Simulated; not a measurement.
# Calculations on AlSiH$_{4}$F

**1. Relaxation**

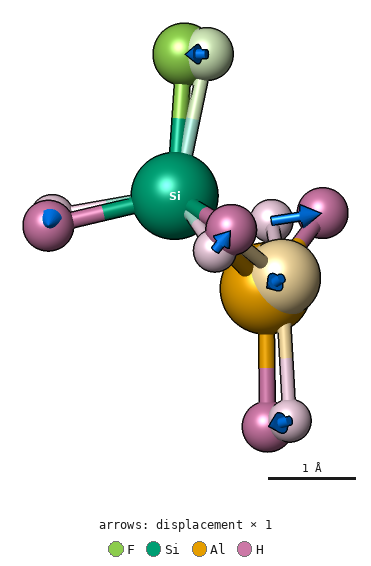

A relaxation of AlSiH₄F. The starting structure is drawn faded, the final one solid; blue arrows show the displacements, at their true length. The two geometries are superimposed by the best rigid fit.

Style: ball-and-stick. Shown from a free direction.

The run was meant to prepare an end point of a later path (torsion) calculation, from a guessed geometry; whether the relaxed structure still is that end point isn't judged here.

These are results of RKS PBE0/def2-SVP, not measurements.

The input:
```yaml
crystal:
  periodic: [false, false, false]
  atoms:
    - { symbol: F, position_ang: [-2.2066, -0.1141, 0.2218] }
    - { symbol: Si, position_ang: [-0.7884, -0.2559, -0.5954] }
    - { symbol: Al, position_ang: [0.9574, 0.0778, 0.9126] }
    - { symbol: H, position_ang: [-0.6262, -1.5973, -1.1632] }
    - { symbol: H, position_ang: [-0.6889, 0.7301, -1.6952] }
    - { symbol: H, position_ang: [0.9298, 1.3983, 1.842] }
    - { symbol: H, position_ang: [2.4842, -0.307, 0.4317] }
basis:
  gaussian: { orbitals: def2-SVP }
hamiltonian:
  xc: pbe0
relax:
  f_tol: 0.015
  max_steps: 40
```

Command:
```bash
dft run input.yaml --threads 1 --pin off --max-ram 2048MiB --backend cpu --events-out ev --progress --plain --runs-dir out
```

Which element moves most?

Hydrogen: up to 0.61 Å, against 0.29 Å for fluorine.

What did the optimiser do to the structure, and how much energy did it gain?

The atom that moves furthest after the best rigid fit is H6 (0.61 Å). Largest moves by element: H 0.61 Å, F 0.29 Å, Al 0.29 Å, Si 0.05 Å. Among the contacts that change: Si2–Al3 2.331 → 2.464 Å, Al3–H7 1.646 → 1.593 Å, Si2–H4 1.466 → 1.499 Å, Al3–H6 1.615 → 1.591 Å. Among the angles between lasting bonds that change: H6–Al3–H7 112.0° → 120.0°, Al3–Si2–H4 107.4° → 112.7°, F1–Si2–H4 111.5° → 107.5°. After 12 accepted moves (13 points after the start) the energy has fallen by 0.388 eV. Largest force component: 1.8 eV/Å at the start, 0.0079 eV/Å at the end. The line search rejected the trial step at point 5 of the run, counted from 0. The run took 53 s on 1 thread of Intel(R) Xeon(R) Processor @ 2.50GHz (Skylake/Cascade Lake) (shared host), peak memory 0.15 GiB.

**2. Relaxation**

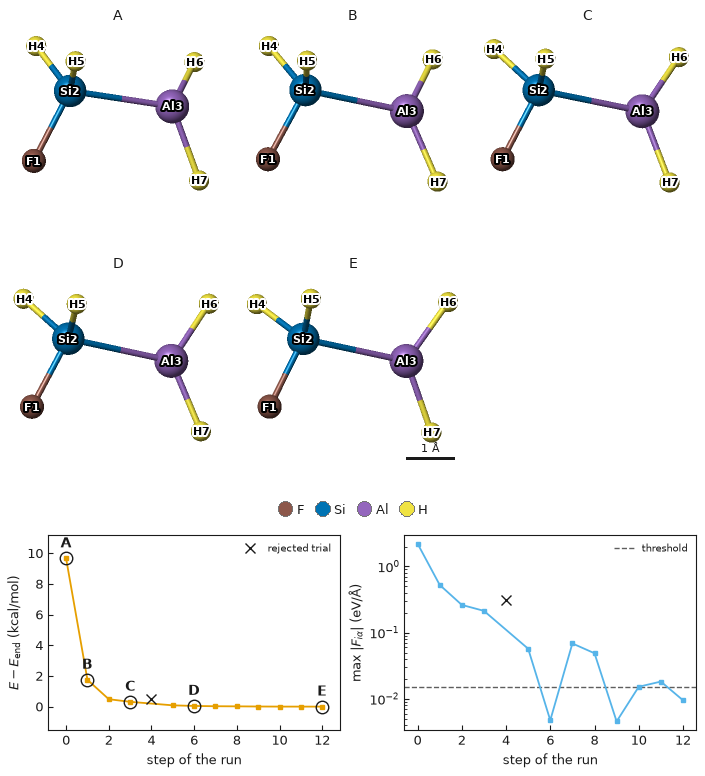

Frames of a relaxation of AlSiH4F, marked on the history of the run. Style: ball-and-stick. Shown at a tilt.

The run was meant to prepare an end point of a later path (torsion) calculation, from a guessed geometry; whether the relaxed structure still is that end point isn't judged here.

The calculation used RKS PBE0/def2-SVP.

The input:
```yaml
crystal:
  periodic: [false, false, false]
  atoms:
    - { symbol: F, position_ang: [-2.2066, -0.1141, 0.2218] }
    - { symbol: Si, position_ang: [-0.7884, -0.2559, -0.5954] }
    - { symbol: Al, position_ang: [0.9574, 0.0778, 0.9126] }
    - { symbol: H, position_ang: [-0.6262, -1.5973, -1.1632] }
    - { symbol: H, position_ang: [-0.6889, 0.7301, -1.6952] }
    - { symbol: H, position_ang: [2.13789, -1.02233, 0.97905] }
    - { symbol: H, position_ang: [0.59498, 0.68517, 2.39928] }
basis:
  gaussian: { orbitals: def2-SVP }
hamiltonian:
  xc: pbe0
relax:
  f_tol: 0.015
  max_steps: 40
```

Run as
```bash
dft run input.yaml --threads 1 --pin off --max-ram 2048MiB --backend cpu --events-out ev --progress --plain --runs-dir out
```

Q: Describe the path.

A: The energy falls by 9.66 kcal/mol in 11 accepted moves (12 points after the start). Largest force component: 2.2 eV/Å at the start, 0.0095 eV/Å at the end. The line search rejected the trial step at point 4 of the run, counted from 0. The forces were under the threshold at step 6 (counted from 0), but the run went on from there. The atom that moves furthest after the best rigid fit is H6 (0.62 Å). By element the largest moves are H 0.62 Å, F 0.35 Å, Al 0.29 Å, Si 0.05 Å. Some distances before and after: Si2–Al3 2.331 → 2.464 Å, Al3–H7 1.646 → 1.591 Å, Si2–H4 1.466 → 1.500 Å, Al3–H6 1.615 → 1.593 Å. Among the angles between lasting bonds that change: H6–Al3–H7 112.0° → 120.0°, Al3–Si2–H4 107.4° → 112.8°, F1–Si2–H4 111.5° → 107.5°. From step 0 to 1: Al3 moves most (0.19 Å), energy −7.91 kcal/mol. From step 1 to 3: H6 moves most (0.27 Å), energy −1.43 kcal/mol. From step 3 to 6: H6 moves most (0.13 Å), energy −0.27 kcal/mol. From step 6 to 12: H7 moves most (0.22 Å), energy −0.04 kcal/mol.

**3. Path**

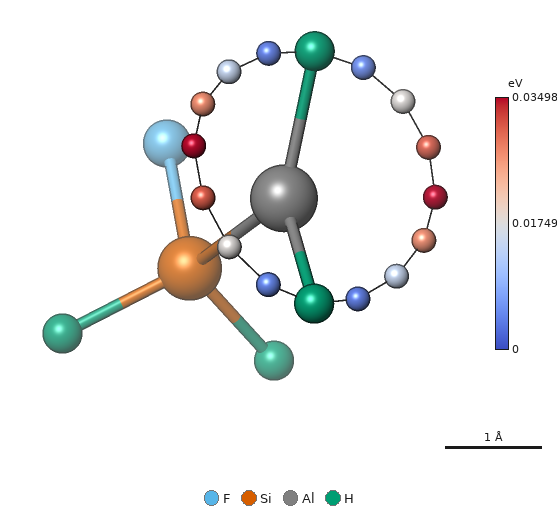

NEB run on AlSiH4F. Images are numbered from 0 (start) to 8 (end). The start is drawn whole; smaller spheres mark the moving atoms (H) in the later images, joined by lines and coloured by the energy of the image relative to the start. A ball-and-stick model, seen from a free direction.

Method: RKS PBE0/def2-SVP. Set-up: 7 movable images; climbing image; force threshold 0.05 eV/Å; iteration limit 60; starting path through a guess of the saddle point.

> What moves, how far, and at what cost in energy?

The motion is a rotation about the Al–Si bond by about 180°. No bond forms or breaks between the ends. Among the angles between lasting bonds that change up to the highest image: F–Si–Al 109.7° → 106.6°. The barrier is about 0.035 eV in both directions, with image 4 at the top; the ends have the same energy. The band is converged.

The run took 4.4 min on 1 thread of Intel(R) Xeon(R) Processor @ 2.50GHz (Skylake/Cascade Lake), on a shared host, peak memory 0.14 GiB.
